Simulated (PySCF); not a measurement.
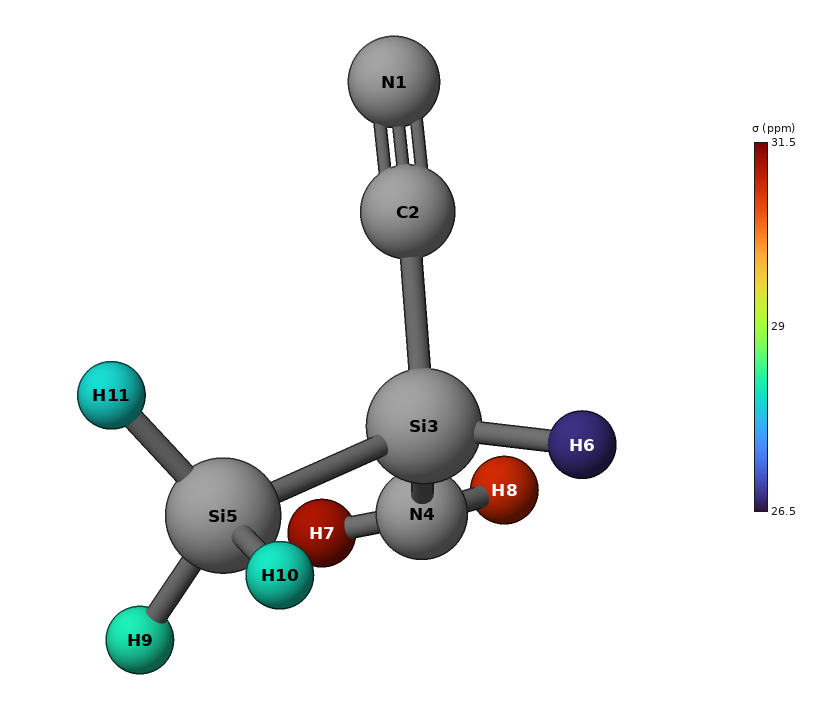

Atoms are coloured by their isotropic NMR shieldings (H only, the others grey). Computed geometry: GFN2-xTB optimisation. No frequency run is at hand to confirm it as a minimum. Level of theory: GIAO PBE0/pcSseg-1 NMR shielding, non-relativistic, gas phase (PySCF 2.14.0).

> Which H atom is the most shielded (lowest chemical shift)?

H7 (31.19 ppm).

> Which H atom is the least shielded (highest chemical shift)?

H6 (26.71 ppm).

> How wide is the range of H shifts?

4.48 ppm.

List the isotropic NMR shieldings of the H atoms.

```csv
atom,σ (ppm)
H6,26.71
H7,31.19
H8,30.95
H9,28.22
H10,28.11
H11,28.00
```

The geometry is semi-empirical. Around Si such bond lengths and angles can be off by a tenth of an ångström or more and by several degrees, and values that hang on the shape move with them.

Run time: the PBE0/pcSseg-1 NMR shielding run behind this (11 atoms in its input) took 11 s (wall time) on one thread of Arm Neoverse V1, with a peak memory of 0.61 GiB. The host was shared, so the time is rough.
